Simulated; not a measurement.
**C5H10O (cyclopentanol): PBE0/6-31G(d) (spherical functions)**

What is the energy change on altering one bond length of C5H10O (cyclopentanol) at PBE0/6-31G* (spherical functions)? 

Program for the calculation: unnamed code.

56 further runs of the same task are left out: 56 set aside as unsound or not needed. Runs told in other sessions of the task aren't counted.

### Step 1. Starting point

C5H10O: 16 atoms, total charge 0, spin state singlet. As SMILES, `OC1CCCC1`. The coordinates come from a PBE0-D4/def2-TZVP relaxation. This is one conformer, not always the lowest.

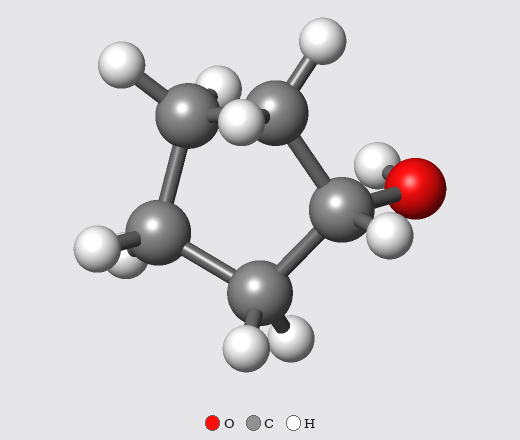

The structure, seen from a chosen angle (oxygen red, carbon grey, hydrogen white).

### Step 2. A single-point energy at PBE0/6-31G(d) (spherical functions)

The input, input.yaml:

```yaml
crystal:
  periodic: [false, false, false]
  atoms:
    - {symbol: O, position_ang: [0.395280, 2.037580, 0.510240]}
    - {symbol: C, position_ang: [0.339420, 0.684520, 0.932600]}
    - {symbol: C, position_ang: [1.267900, -0.226220, 0.110430]}
    - {symbol: C, position_ang: [0.367510, -0.975980, -0.894860]}
    - {symbol: C, position_ang: [-1.024560, -0.356480, -0.734960]}
    - {symbol: C, position_ang: [-1.046780, 0.080720, 0.725460]}
    - {symbol: H, position_ang: [0.157330, 2.074940, -0.420280]}
    - {symbol: H, position_ang: [0.623740, 0.716690, 1.985710]}
    - {symbol: H, position_ang: [2.030600, 0.385540, -0.375750]}
    - {symbol: H, position_ang: [1.796190, -0.926660, 0.761020]}
    - {symbol: H, position_ang: [0.737580, -0.915300, -1.920000]}
    - {symbol: H, position_ang: [0.324400, -2.038130, -0.639810]}
    - {symbol: H, position_ang: [-1.139870, 0.513970, -1.392260]}
    - {symbol: H, position_ang: [-1.830240, -1.045770, -0.993960]}
    - {symbol: H, position_ang: [-1.160320, -0.798390, 1.369600]}
    - {symbol: H, position_ang: [-1.838180, 0.788950, 0.976830]}
basis:
  gaussian: {orbitals: 6-31G_st_-spherical.json}
hamiltonian: {xc: pbe0}
accuracy: high
output: {orbitals: {seedname: orbitals}}
```

The basis set 6-31G* is read from a file made from the Basis Set Exchange's data (not shown).

The run is started by

```
$ dft run input.yaml --threads 1 --pin off --max-ram 3480MiB --events-out events.jsonl --progress --plain --runs-dir runs
```

The program printed:

```text
Warning: RAYON_NUM_THREADS=1 ignored (pool sized by the plan → 1); use --threads N
Functional definition: PBE0
  name "PBE0"
  parameter a = 0.25
  parameter kappa = 0.804
  parameter beta = 0.06672455060314922
  exchange = (1 - a)*pbe_x(kappa = kappa, mu = beta*pi^2/3) + a*exact_x
  correlation = pbe_c(beta = beta)
2701 factors; integrals over basis functions are off by at most 3.6e-9 eV
mean field evaluation 1: about -7378.8106 eV, gradient 5.6e1 eV
mean field evaluation 2: about -7376.6299 eV, gradient 6.6e1 eV
mean field evaluation 4: about -7385.9481 eV, gradient 1.5e0 eV
mean field evaluation 8: about -7386.3746 eV, gradient 1.6e-1 eV
mean field evaluation 16: about -7386.3747 eV, gradient 2.5e-5 eV
mean field -7386.37470473 eV, -271.4442637342 hartree, gradient 4.1e-8 eV, S^2 0.000000; 0 other end points of the search recorded, 0 dependent functions left out
reference -7386.37470661 eV, -271.4442638032 hartree; 24, 24 occupied and 80, 80 virtual orbitals, 2701 factors
Total energy: -7386.37470661 eV, -271.4442638032 hartree
```

Wall time 11 s (1 thread of Intel Xeon Platinum 8488C (Sapphire Rapids), shared host); peak memory 0.46 GiB.

### Step 3. The distorted shape, same level

The input, molecule.yaml:

```yaml
crystal:
  periodic: [false, false, false]
  atoms:
    - {symbol: O, position_ang: [0.514259, 2.018899, 0.975517]}
    - {symbol: C, position_ang: [0.458399, 0.665839, 1.397877]}
    - {symbol: C, position_ang: [1.386879, -0.244901, 0.575707]}
    - {symbol: C, position_ang: [0.486489, -0.994661, -0.429583]}
    - {symbol: C, position_ang: [-0.905581, -0.375161, -0.269683]}
    - {symbol: C, position_ang: [-0.927801, 0.062039, 1.190737]}
    - {symbol: H, position_ang: [0.157330, 2.074940, -0.420280]}
    - {symbol: H, position_ang: [0.742719, 0.698009, 2.450987]}
    - {symbol: H, position_ang: [2.149579, 0.366859, 0.089527]}
    - {symbol: H, position_ang: [1.915169, -0.945341, 1.226297]}
    - {symbol: H, position_ang: [0.856559, -0.933981, -1.454723]}
    - {symbol: H, position_ang: [0.443379, -2.056811, -0.174533]}
    - {symbol: H, position_ang: [-1.020891, 0.495289, -0.926983]}
    - {symbol: H, position_ang: [-1.711261, -1.064451, -0.528683]}
    - {symbol: H, position_ang: [-1.041341, -0.817071, 1.834877]}
    - {symbol: H, position_ang: [-1.719201, 0.770269, 1.442107]}
basis:
  gaussian: {orbitals: 6-31G_st_-spherical.json}
magnetization: {spin_polarized: false}
hamiltonian: {xc: {name: PBE0}}
accuracy: high
output: {orbitals: {seedname: orbitals}}
```

The basis set 6-31G* is read from a file made from the Basis Set Exchange's data (not shown).

The run is started by

```
$ dft run molecule.yaml --threads 1 --pin off --max-ram 3480MiB --events-out events.jsonl --progress --plain --runs-dir runs
```

The program printed:

```text
Warning: RAYON_NUM_THREADS=1 ignored (pool sized by the plan → 1); use --threads N
[... 7 set-up lines as earlier in the session ...]
2709 factors; integrals over basis functions are off by at most 3.2e-9 eV
mean field evaluation 1: about -7375.3592 eV, gradient 5.8e1 eV
mean field evaluation 2: about -7366.7826 eV, gradient 8.5e1 eV
mean field evaluation 4: about -7383.7057 eV, gradient 5.1e0 eV
mean field evaluation 8: about -7384.1623 eV, gradient 5.0e-1 eV
mean field evaluation 16: about -7384.1628 eV, gradient 8.1e-5 eV
mean field -7384.16283110 eV, -271.3629788777 hartree, gradient 9.1e-8 eV, S^2 0.000000; 0 other end points of the search recorded, 0 dependent functions left out
reference -7384.16283300 eV, -271.3629789474 hartree; 24, 24 occupied and 80, 80 virtual orbitals, 2709 factors
Total energy: -7384.16283300 eV, -271.3629789474 hartree
```

It took 12 s on 1 thread of Intel Xeon Platinum 8488C (Sapphire Rapids), shared host; peak memory 0.46 GiB.

### Step 4. Results

At PBE0/6-31G* (spherical functions):

| quantity | value |
| --- | --- |
| first shape: total energy | -271.44426 Eh |
| first shape: HOMO energy | -7.22 eV |
| first shape: LUMO energy | 2.11 eV |
| first shape: HOMO–LUMO gap | 9.34 eV |
| distorted shape: total energy | -271.36298 Eh |
| distorted shape: HOMO energy | -7.05 eV |
| distorted shape: LUMO energy | -1.14 eV |
| distorted shape: HOMO–LUMO gap | 5.91 eV |
| energy change with the O1–H7 bond stretched from 0.961 to 1.442 Å | 2.212 eV |

**Reading.** With the O1–H7 bond stretched from 0.961 to 1.442 Å the energy rises by 2.21 eV (51 kcal/mol). The first shape isn't relaxed at this level, so the change isn't measured from a minimum.
